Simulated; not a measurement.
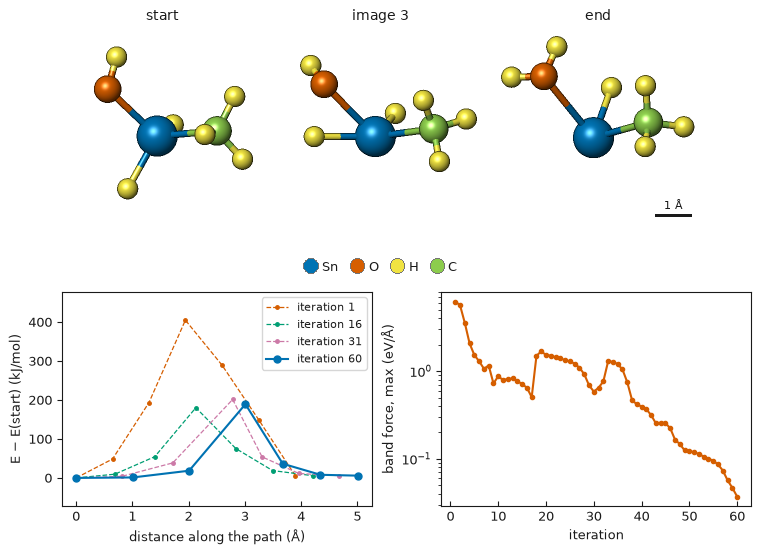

NEB run on CH₆OSn. Images are numbered from 0 (start) to 6 (end). The plot follows the band through its iterations. Style: ball-and-stick. Shown at a tilt.

The calculation used RKS B3LYP-D4/def2-SVP. Set-up: 5 movable images; climbing image; force threshold 0.03 eV/Å; iteration limit 60; optimiser FIRE; largest step 0.5 Å; starting path through a guess of the saddle point.

Question: How did the profile develop, and is the result final?

Answer: The result isn't final. The band hadn't converged when the run stopped after 60 iterations. The largest component of the band force went from 6.2 to 0.037 eV/Å. The barrier read from it is provisional, though the highest image hardly moved in the last two iterations. The step length is far from the usual. The first iteration put the highest image at 404.8 kJ/mol. The highest point, image 3, lies 189.3 kJ/mol above the start and 183.4 kJ/mol above the end; the end is at +5.8 kJ/mol relative to the start.

Time and hardware: the B3LYP-D4/def2-SVP path search behind this (9 atoms in its input) lasted 5.6 min of wall time on 2 threads of Intel Xeon 6975P-C (Granite Rapids), with a peak memory of 0.19 GiB. The host was shared with other jobs. The program was a development build.
